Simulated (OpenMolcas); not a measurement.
## Run report: As₂, energy and gradient calculation (part 1 of 3)

The run: energy and gradient calculation of As₂. Method and program: CASSCF/ANO-RCC-VDZ, DKH2 (OpenMolcas 26.06).

The geometry comes from this level: PBE0-D4/def2-TZVP.

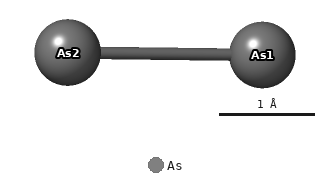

Figure 1. The input geometry (ball-and-stick view, seen at a tilt; atoms are numbered from 1 in the order of the input).

### Input
```
* As2 CASSCF

&GATEWAY
 COORD
 2
 bohr
 As     0.00000000     0.00000000     0.00468652
 As     0.00000000     0.00000000     3.95234329
 BASIS = ANO-RCC-VDZ
 GROUP = NoSym
 RICD

&SEWARD

&RASSCF
 FILEORB = $CurrDir/step2.RasOrb
 SPIN = 1
 NACTEL = 10 0 0
 INACTIVE = 28
 RAS2 = 10
 CIROOT = 6 6 1
 RLXROOT = 4
 ORBLISTING = Nothing
 ORBAPPEAR = Compact

&ALASKA
```

Command:
```bash
export MOLCAS_MEM=1860
pymolcas step15.input > step15.log
```

### The program's output
```
--- Start Module: gateway ---

                                              &GATEWAY

                       available to each process: 1.9 GB of memory, 1 thread

++    Symmetry information:
      ---------------------

                    Character Table for C1

                             E
                    a        1  x, y, xy, Rz, z, xz, Ry, yz, Rx, I
--

++    Basis set information:
      ----------------------

      Basis set label: AS.ANO-RCC...5S4P1D.

      Electronic valence basis set:
      ------------------
      Associated Effective Charge  33.000000 au
      Associated Actual Charge     33.000000 au
      Nuclear Model: Point charge

      Shell  nPrim  nBasis  Cartesian Spherical Contaminant
         s      20       5        X
         p      17       4        X
         d      11       1                 X
--

++    Molecular structure info:
      -------------------------

                    ************************************************
                    **** Cartesian Coordinates / bohr, angstrom ****
                    ************************************************

     Center  Label                x              y              z                     x              y              z
        1      AS1              0.000000       0.000000       0.004687              0.000000       0.000000       0.002480
        2      AS2              0.000000       0.000000       3.952343              0.000000       0.000000       2.091490
--

            Nuclear Potential Energy            275.85984888 au

--- Stop Module: gateway /rc=_RC_ALL_IS_WELL_ ---
--- Module gateway spent 4 seconds ---

--- Start Module: seward ---

                                              &SEWARD

                       available to each process: 1.9 GB of memory, 1 thread

               SEWARD will generate:
                  Multipole Moment integrals up to order  2
                  Kinetic Energy integrals
                  Nuclear Attraction integrals (point charge)
                  One-Electron Hamiltonian integrals
                  Velocity integrals
                  Relativistic Douglas-Kroll-Hess integrals:
                    - Parametrization         : EXP
                    - DKH order of Hamiltonian: 2
                    - DKH order of Properties : 0
                         - multipole moment operators
                         - electric potential operators
                         - contact operators
                  Orbital angular momentum around (  0.0000   0.0000   1.9785 )
                  Velocity quadrupole around (  0.0000   0.0000   1.9785 )
                  Atomic mean-field integrals
                  RI decomposed two-electron repulsion integrals stored Cholesky style
                   - acCD auxiliary basis
                   - CD Threshold:   1.00E-04

                   Integrals are discarded if absolute value <: 1.00E-14
                   Integral cutoff threshold is set to       <: 1.00E-16

            Nuclear Potential Energy            275.85984888 au

      Basis set specifications :
      Symmetry species         a
      Basis functions           44

--- Stop Module: seward /rc=_RC_ALL_IS_WELL_ ---
--- Module seward spent 4 seconds ---

--- Start Module: rasscf ---

                                              &RASSCF

                       available to each process: 1.9 GB of memory, 1 thread

      Header of the ONEINT file:
      --------------------------

      OrdInt status: non-squared

      Cartesian coordinates in angstrom:
      -----------------------------------------------------
      No.  Label        X            Y            Z
      -----------------------------------------------------
       1   AS1        0.00000000   0.00000000   0.00248000
       2   AS2        0.00000000   0.00000000   2.09149000
      -----------------------------------------------------
      Nuclear repulsion energy =  275.85984888

++    Wave function specifications:
      -----------------------------

      Number of closed shell electrons          56
      Number of electrons in active shells      10
      Max number of holes in RAS1 space          0
      Max nr of electrons in RAS3 space          0
      Number of inactive orbitals               28
      Number of active orbitals                 10
      Number of secondary orbitals               6
      Spin quantum number                      0.0
      State symmetry                             1
--

++    Orbital specifications:
      -----------------------

      Symmetry species                           1
                                                 a
      Frozen orbitals                            0
      Inactive orbitals                         28
      Active orbitals                           10
      RAS1 orbitals                              0
      RAS2 orbitals                             10
      RAS3 orbitals                              0
      Secondary orbitals                         6
      Deleted orbitals                           0
      Number of basis functions                 44
--

++    CI expansion specifications:
      ----------------------------

      Number of CSFs                         19404
      Number of spin combinations            31878
      Number of determinants                 63504
      Number of root(s) required                 6
      Root chosen for geometry opt.              4
      CI roots used                              1     2     3     4     5     6
      weights                                0.167 0.167 0.167 0.167 0.167 0.167
      highest root included in the CI            6
      max. size of the explicit Hamiltonian    200
--

++    Optimization specifications:
      ----------------------------

      RASSCF algorithm: LK RI/DF
      Maximum number of macro iterations       200
      Maximum number of SX iterations          100
      Threshold for RASSCF energy            1.000E-08
      Threshold for max MO rotation          1.000E-01
      Threshold for max BLB element          1.000E-04
      Level shift parameter                  5.000E-01
      Make Quasi-Newton update
--

      The MO-coefficients are taken from the file:
      step2.RasOrb
      Title: RASSCF average (pseudo-natural) orbitals

      Total molecular charge    0.00

      ************************************************************************************************************************
      *                                            Wave function control section                                             *
      ************************************************************************************************************************

                                         RASSCF iterations: Energy and convergence statistics
                                         ----------------------------------------------------

          iter iter root      energy       change     param      element    value   shift minimum  type update hh:mm:ss
 Nr of preliminary CI iterations:   5
      Total energies have been shifted. Add                -4000.00 au
        1   1    3    0  -517.82785083    0.00E+00  -7.69E-05   30  39 1  5.93E-05   0.16   0.00    SX    NO    0:00:02
        2   1    3    0  -517.82785083   -5.14E-09  -1.49E-05   30  39 1  1.77E-05   0.16   0.00    SX    NO    0:00:00
        3   1    2    0  -517.82785083   -2.36E-10  -3.20E-06   30  39 1  5.39E-06   0.16   0.00    SX    NO    0:00:00
        4   7    3    0  -517.82785561   -4.78E-06*  7.27E-05   30  39 1 -5.58E-05   0.16   0.00    SX    NO    0:00:02
        5   1    3    0  -517.82785561   -4.61E-09  -2.06E-05   30  39 1 -1.67E-05   0.16   1.21    QN   YES    0:00:00
      Convergence after  5 iterations
        6   1    3    0  -517.82785561   -2.26E-10  -2.06E-05   14  44 1  1.84E-06   0.16   1.21    QN   YES    0:00:01

      ************************************************************************************************************************
                                                      Wave function printout:
                       occupation of active orbitals, and spin coupling of open shells (u,d: Spin up or down)
      ************************************************************************************************************************

      Note: transformation to natural orbitals
      has been made, which may change the order of the CSFs.

      printout of CI-coefficients larger than  0.05 for root  1
      energy=   -4517.956031
      conf/sym  1111111111     Coeff  Weight
             1  2222200000  -0.92689 0.85912
            27  2222020000   0.17640 0.03112
            43  222udud000   0.15964 0.02548
            60  22u2du0d00  -0.06745 0.00455
           104  2220202000   0.17640 0.03112
           121  22ud20ud00  -0.06745 0.00455
           167  2202200200   0.06346 0.00403
           252  222uudd000   0.06298 0.00397
           263  22u2ud0d00  -0.06625 0.00439
           294  22uu20dd00  -0.06625 0.00439
          1952  2220022000  -0.05994 0.00359

      printout of CI-coefficients larger than  0.05 for root  2
      energy=   -4517.806313
      conf/sym  1111111111     Coeff  Weight
            12  22u22d0000   0.93356 0.87153
            13  22u220d000  -0.07077 0.00501
            72  2u22d20000   0.12354 0.01526
           133  2u2d2ud000   0.08886 0.00790
           180  2ud22u0d00  -0.09466 0.00896
           912  22uud2d000   0.14396 0.02072
          1153  22u02d2000   0.19328 0.03736
          1276  220u2udd00   0.05248 0.00275
          1713  20u22d2000  -0.05138 0.00264

      printout of CI-coefficients larger than  0.05 for root  3
      energy=   -4517.806313
      conf/sym  1111111111     Coeff  Weight
            12  22u22d0000  -0.07077 0.00501
            13  22u220d000  -0.93356 0.87153
            73  2u22dud000  -0.08886 0.00790
           134  2u2d202000  -0.12354 0.01526
           181  2ud220ud00   0.09466 0.00896
           392  22u202d000   0.19328 0.03736
           553  22udud2000   0.12649 0.01600
           675  2202udud00  -0.06906 0.00477
           913  22uudd2000   0.06883 0.00474
          1712  20u222d000  -0.05138 0.00264

      printout of CI-coefficients larger than  0.05 for root  4
      energy=   -4517.804823
      conf/sym  1111111111     Coeff  Weight
             3  2222u0d000  -0.68660 0.47142
             7  222u2d0000   0.68660 0.47142
           353  222u0d2000   0.07604 0.00578
           396  22u20udd00  -0.06581 0.00433
           512  2220u2d000  -0.07604 0.00578
           679  2202u0d200   0.05197 0.00270
           914  22uud20d00   0.06564 0.00431
           917  22uud02d00  -0.05886 0.00347
          1156  22u02udd00   0.05869 0.00344
          1278  220u2d0200  -0.05197 0.00270

      printout of CI-coefficients larger than  0.05 for root  5
      energy=   -4517.796827
      conf/sym  1111111111     Coeff  Weight
             2  2222ud0000   0.68244 0.46573
             8  222u20d000  -0.68244 0.46573
           177  2ud2220000   0.05122 0.00262
           179  2ud2202000  -0.05122 0.00262
           222  ud22220000   0.06001 0.00360
           224  ud22202000  -0.06001 0.00360
           394  22u2020d00   0.10625 0.01129
           678  2202ud0200  -0.05092 0.00259
          1157  22u0202d00  -0.10625 0.01129
          1279  220u20d200   0.05092 0.00259

      printout of CI-coefficients larger than  0.05 for root  6
      energy=   -4517.796827
      conf/sym  1111111111     Coeff  Weight
             3  2222u0d000  -0.68244 0.46573
             7  222u2d0000  -0.68244 0.46573
           178  2ud22ud000  -0.07243 0.00525
           223  ud222ud000  -0.08487 0.00720
           396  22u20udd00  -0.06852 0.00469
           679  2202u0d200   0.05092 0.00259
           914  22uud20d00  -0.06898 0.00476
           917  22uud02d00  -0.06162 0.00380
          1156  22u02udd00  -0.06114 0.00374
          1278  220u2d0200   0.05092 0.00259

      Natural orbitals and occupation numbers for root  1
      sym 1:   1.993839   1.984906   1.960141   1.879080   1.879080   0.127552   0.127552   0.041238   0.003306   0.003306

      Natural orbitals and occupation numbers for root  2
      sym 1:   1.992996   1.948328   1.020173   1.873217   1.950884   1.040395   0.132051   0.031058   0.007695   0.003202

      Natural orbitals and occupation numbers for root  3
      sym 1:   1.992996   1.948328   1.020173   1.950884   1.873218   0.132051   1.040395   0.031058   0.003202   0.007695

      Natural orbitals and occupation numbers for root  4
      sym 1:   1.994972   1.987904   1.959626   1.473231   1.473232   0.530118   0.530118   0.040623   0.005088   0.005088

      Natural orbitals and occupation numbers for root  5
      sym 1:   1.986029   1.972495   1.952486   1.484337   1.484337   0.533365   0.533365   0.042170   0.005708   0.005708

      Natural orbitals and occupation numbers for root  6
      sym 1:   1.986029   1.972495   1.952486   1.484337   1.484337   0.533365   0.533365   0.042170   0.005708   0.005708

      ************************************************************************************************************************
      *                                                    Final results                                                     *
      ************************************************************************************************************************

++    Final optimization conditions:
      ------------------------------

      Average CI energy                           -4517.82785561
      RASSCF energy for state  4                  -4517.80482297
      Super-CI energy                                -0.00000000
      RASSCF energy change                            0.00000000
      Max change in MO coefficients              -3.248E-05
      Max non-diagonal density matrix element    -2.057E-05
      Maximum BLB matrix element                  1.838E-06
      (orbital pair  14,  44 in symmetry   1)
      Norm of electronic gradient            1.455E-02
--

      Final state energy(ies):
      ------------------------

::    RASSCF root number  1 Total energy:  -4517.95603069
::    RASSCF root number  2 Total energy:  -4517.80631291
::    RASSCF root number  3 Total energy:  -4517.80631290
::    RASSCF root number  4 Total energy:  -4517.80482297
::    RASSCF root number  5 Total energy:  -4517.79682710
::    RASSCF root number  6 Total energy:  -4517.79682710
      Von Neumann Entropy (Root   1) =  0.86531

      Mulliken population analysis for root number:  1
      -----------------------------------------------

++    Molecular charges:
      ------------------
```

The OpenMolcas run behind this (2 atoms in its input) took 35 s on one thread of Intel Xeon Platinum 8259CL (Skylake/Cascade Lake). The host was shared with other jobs, which can slow a run.
